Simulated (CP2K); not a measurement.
# BHO2 (oxoborinic acid): revPBE-D3(BJ)/TZV2P-MOLOPT-PBE-GTH (core potential)

What is the energy change on altering one bond length of BHO2 (oxoborinic acid) at revPBE-D3(BJ)/TZV2P-MOLOPT-PBE-GTH (core potential)? 

The results are computed with CP2K 2026.2.

3 further runs of the same task are left out: 1 that didn't finish, 2 set aside as unsound or not needed.

### 1 The system as given

BHO2: 4 atoms, total charge 0, spin state singlet. As SMILES, `O=BO`. The shape is that of a PBE0-D4/def2-TZVP optimisation.

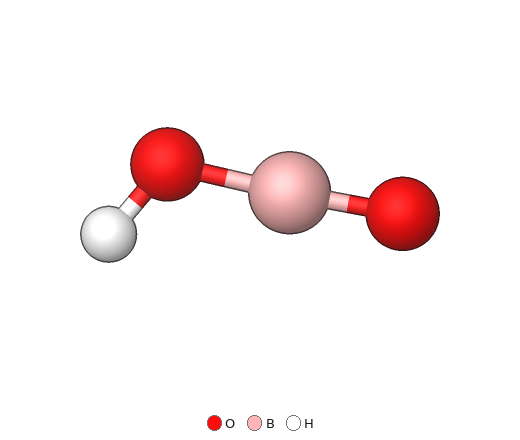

Viewed from a chosen angle; oxygen red, boron pink, hydrogen white.

### 2 The energy at revPBE-D3(BJ)/TZV2P-MOLOPT-PBE-GTH (core potential)

calc.inp reads:

```
&GLOBAL
  PROJECT_NAME calc
  RUN_TYPE ENERGY
  PRINT_LEVEL MEDIUM
&END GLOBAL

&FORCE_EVAL
  METHOD Quickstep
  &DFT
    BASIS_SET_FILE_NAME BASIS_MOLOPT_UZH
    POTENTIAL_FILE_NAME POTENTIAL_UZH
    &QS
      METHOD GPW
      EPS_DEFAULT 1.0E-10
    &END QS
    &MGRID
      CUTOFF 400
      REL_CUTOFF 50
      NGRIDS 4
    &END MGRID
    &POISSON
      PERIODIC NONE
      POISSON_SOLVER MULTIPOLE
    &END POISSON
    &SCF
      SCF_GUESS ATOMIC
      EPS_SCF 1.0E-06
      MAX_SCF 80
      ADDED_MOS 5
      &DIAGONALIZATION
        ALGORITHM STANDARD
      &END DIAGONALIZATION
      &MIXING
        METHOD DIRECT_P_MIXING
        ALPHA 0.4
      &END MIXING
    &END SCF
    &XC
      &XC_FUNCTIONAL
        &PBE
          PARAMETRIZATION REVPBE
        &END PBE
      &END XC_FUNCTIONAL
      &VDW_POTENTIAL
        POTENTIAL_TYPE PAIR_POTENTIAL
        &PAIR_POTENTIAL
          TYPE DFTD3(BJ)
          PARAMETER_FILE_NAME dftd3.dat
          REFERENCE_FUNCTIONAL revPBE
          R_CUTOFF 15
        &END PAIR_POTENTIAL
      &END VDW_POTENTIAL
    &END XC
    &PRINT
      &MOMENTS
        PERIODIC F
        REFERENCE COM
        MAX_MOMENT 1
      &END MOMENTS
      &MO ON
        ENERGIES T
        OCCUPATION_NUMBERS T
        NDIGITS 6
        &EACH
          QS_SCF 0
        &END EACH
        ADD_LAST NUMERIC
      &END MO
      &HIRSHFELD OFF
      &END HIRSHFELD
    &END PRINT
  &END DFT
  &SUBSYS
    &CELL
      ABC 9.7 7.9 8.2
      PERIODIC NONE
    &END CELL
    &COORD
      SCALED T
      O    0.35992784   0.55550633   0.57403659
      B    0.47654639   0.50594937   0.55209756
      O    0.60444330   0.45101266   0.53502439
      H    0.64007216   0.44449367   0.42596341
    &END COORD
    &KIND O
      BASIS_SET TZV2P-MOLOPT-PBE-GTH-q6
      POTENTIAL GTH-PBE-q6
    &END KIND
    &KIND B
      BASIS_SET TZV2P-MOLOPT-PBE-GTH-q3
      POTENTIAL GTH-PBE-q3
    &END KIND
    &KIND H
      BASIS_SET TZV2P-MOLOPT-PBE-GTH-q1
      POTENTIAL GTH-PBE-q1
    &END KIND
  &END SUBSYS
&END FORCE_EVAL
```

Command:

```sh
$ OMP_NUM_THREADS=1 cp2k.psmp -i calc.inp > calc.out 2>&1
```

The program printed:

```text
CP2K| version string:                                       CP2K version 2026.2
[...]
 GLOBAL| Method name                                                        CP2K
[...]
 GLOBAL| Run type                                                         ENERGY
[...]
 DFT| Spin restricted Kohn-Sham (RKS) calculation                            RKS
 DFT| Multiplicity                                                             1
[...]
 DFT| Charge                                                                   0
[...]
 FUNCTIONAL| PBE:
[...]
 QS| Method:                                                                 GPW
[...]
 QS| Density cutoff [a.u.]:                                                200.0
[...]
 QS| Relative density cutoff [a.u.]:                                        25.0
[...]
                             - Atoms:                                          4
[...]
                             - Spherical basis functions:                    101
[...]
 Number of electrons:                                                         16
[...]
     1 P_Mix/Diag. 0.40E+00    0.6     1.31446257       -35.2581993216 -3.53E+01
[...]
    15 DIIS/Diag.  0.96E-06    0.6     0.00000056       -35.5835937468 -6.00E-12
  *** SCF run converged in    15 steps ***
[...]
  Overlap energy of the core charge distribution:               0.00002119796309
  Self energy of the core charge distribution:                -90.54404094547783
  Core Hamiltonian energy:                                     26.36285536498347
  Hartree energy:                                              37.08980914735320
  Exchange-correlation energy:                                 -8.48847508254660
  Dispersion energy:                                           -0.00376342907380
  Total energy:                                               -35.58359374679846
[...]
                     Mulliken Population Analysis
 #  Atom  Element  Kind  Atomic population                           Net charge
       1     O        1          6.511703                             -0.511703
       2     B        2          2.289669                              0.710331
       3     O        1          6.293823                             -0.293823
       4     H        3          0.904805                              0.095195
 # Total charge                             16.000000                 -0.000000
[...]
  Dipole moment [Debye]
    X=  0.3064646E+01 Y= -0.9530971E+00 Z= -0.1926880E+01  Total=      3.7434362
 ENERGY| Total FORCE_EVAL ( QS ) energy [hartree]            -35.583593746798456
[...]
```

It took 9.9 s on 1 thread of Arm Neoverse V2, shared host; peak memory 0.55 GiB.

### 3 The distorted shape at the same level

molecule.xyz reads:

```xyz
4

O     -1.831563     0.564697     1.143896
B     -0.700363     0.173197     0.963996
O      0.540237    -0.260803     0.823996
H      1.162300    -0.353500    -0.785700
```

mol.inp reads:

```
&GLOBAL
   PROJECT_NAME mol
   RUN_TYPE ENERGY
   PRINT_LEVEL MEDIUM
&END GLOBAL

&FORCE_EVAL
   METHOD QUICKSTEP
   &DFT
      BASIS_SET_FILE_NAME BASIS_MOLOPT_UZH
      POTENTIAL_FILE_NAME POTENTIAL_UZH
      CHARGE 0
      MULTIPLICITY 1
      &QS
         METHOD GPW
         EPS_DEFAULT 1.0E-10
      &END QS
      &MGRID
         CUTOFF 400
         REL_CUTOFF 50
         NGRIDS 4
      &END MGRID
      &POISSON
         PERIODIC NONE
         POISSON_SOLVER MULTIPOLE
      &END POISSON
      &SCF
         SCF_GUESS ATOMIC
         EPS_SCF 1.0E-06
         MAX_SCF 40
         &OT ON
            MINIMIZER CG
            PRECONDITIONER FULL_SINGLE_INVERSE
         &END OT
         &OUTER_SCF
            EPS_SCF 1.0E-06
            MAX_SCF 10
         &END OUTER_SCF
      &END SCF
      &XC
         &XC_FUNCTIONAL
            &PBE
               PARAMETRIZATION REVPBE
            &END PBE
         &END XC_FUNCTIONAL
         &VDW_POTENTIAL
            POTENTIAL_TYPE PAIR_POTENTIAL
            &PAIR_POTENTIAL
               TYPE DFTD3(BJ)
               PARAMETER_FILE_NAME dftd3.dat
               REFERENCE_FUNCTIONAL revPBE
               R_CUTOFF 15
            &END PAIR_POTENTIAL
         &END VDW_POTENTIAL
      &END XC
      &PRINT
         &MOMENTS
            PERIODIC F
            REFERENCE COM
            MAX_MOMENT 1
         &END MOMENTS
         &MO_CUBES
            NLUMO 3
            NHOMO -1
            WRITE_CUBE F
         &END MO_CUBES
         &HIRSHFELD OFF
         &END HIRSHFELD
      &END PRINT
   &END DFT
   &SUBSYS
      &CELL
         ABC [angstrom] 10 7.9 8.9
         PERIODIC NONE
      &END CELL
      &TOPOLOGY
         COORD_FILE_NAME molecule.xyz
         COORD_FILE_FORMAT XYZ
         &CENTER_COORDINATES
         &END CENTER_COORDINATES
      &END TOPOLOGY
      &KIND O
         BASIS_SET TZV2P-MOLOPT-PBE-GTH-q6
         POTENTIAL GTH-PBE-q6
      &END KIND
      &KIND B
         BASIS_SET TZV2P-MOLOPT-PBE-GTH-q3
         POTENTIAL GTH-PBE-q3
      &END KIND
      &KIND H
         BASIS_SET TZV2P-MOLOPT-PBE-GTH-q1
         POTENTIAL GTH-PBE-q1
      &END KIND
   &END SUBSYS
&END FORCE_EVAL
```

Command:

```sh
$ OMP_NUM_THREADS=1 cp2k.psmp -i mol.inp -o mol.out
```

The program printed:

```text
CP2K| version string:                                       CP2K version 2026.2
[...]
 GLOBAL| Method name                                                        CP2K
[...]
 GLOBAL| Run type                                                         ENERGY
[...]
 DFT| Spin restricted Kohn-Sham (RKS) calculation                            RKS
 DFT| Multiplicity                                                             1
[...]
 DFT| Charge                                                                   0
[...]
 FUNCTIONAL| PBE:
[...]
 QS| Method:                                                                 GPW
[...]
 QS| Density cutoff [a.u.]:                                                200.0
[...]
 QS| Relative density cutoff [a.u.]:                                        25.0
[...]
                             - Atoms:                                          4
[...]
                             - Spherical basis functions:                    101
[...]
 Number of electrons:                                                         16
[...]
     1 OT CG       0.80E-01    0.6     0.18376021       -33.9396813688 -3.39E+01
[...]
    32 OT CG       0.17E+00    0.7     0.00000094       -35.4552578372 -8.15E-11
  *** SCF run converged in    32 steps ***
[...]
  Overlap energy of the core charge distribution:               0.00002116619189
  Self energy of the core charge distribution:                -90.54404094547783
  Core Hamiltonian energy:                                     25.91956770506104
  Hartree energy:                                              37.47912072505511
  Exchange-correlation energy:                                 -8.30560599903989
  Dispersion energy:                                           -0.00432048902084
  Total energy:                                               -35.45525783723052
[...]
                     Mulliken Population Analysis
 #  Atom  Element  Kind  Atomic population                           Net charge
       1     O        1          6.480747                             -0.480747
       2     B        2          2.314684                              0.685316
       3     O        1          6.498967                             -0.498967
       4     H        3          0.705602                              0.294398
 # Total charge                             16.000000                  0.000000
[...]
  Dipole moment [Debye]
    X=  0.2908717E+01 Y= -0.8481103E+00 Z= -0.2514918E+01  Total=      3.9376055
[...]
 HOMO - LUMO gap [eV] :    1.448594
 ENERGY| Total FORCE_EVAL ( QS ) energy [hartree]            -35.455257837230519
[...]
```

It took 37 s on 1 thread of Arm Neoverse V2, shared host; peak memory 0.6 GiB.

### 4 Results

Level: revPBE-D3(BJ)/TZV2P-MOLOPT-PBE-GTH (core potential).

| quantity | value |
| --- | --- |
| first shape: total energy | -35.58359 Eh |
| first shape: dipole moment | 3.74 D |
| first shape: HOMO energy | -7.73 eV |
| first shape: LUMO energy | -1.08 eV |
| first shape: HOMO–LUMO gap | 6.66 eV |
| first shape: dispersion energy | -9.88 kJ/mol |
| distorted shape: total energy | -35.45526 Eh |
| distorted shape: dipole moment | 3.94 D |
| distorted shape: HOMO energy | -7.60 eV |
| distorted shape: LUMO energy | -6.16 eV |
| distorted shape: HOMO–LUMO gap | 1.45 eV |
| distorted shape: dispersion energy | -11.34 kJ/mol |
| energy change with the O3–H4 bond stretched from 0.960 to 1.728 Å | 3.492 eV |

In words: With the O3–H4 bond stretched from 0.960 to 1.728 Å the energy rises by 3.49 eV (337 kJ/mol). The first shape isn't relaxed at this level, so the change isn't measured from a minimum.
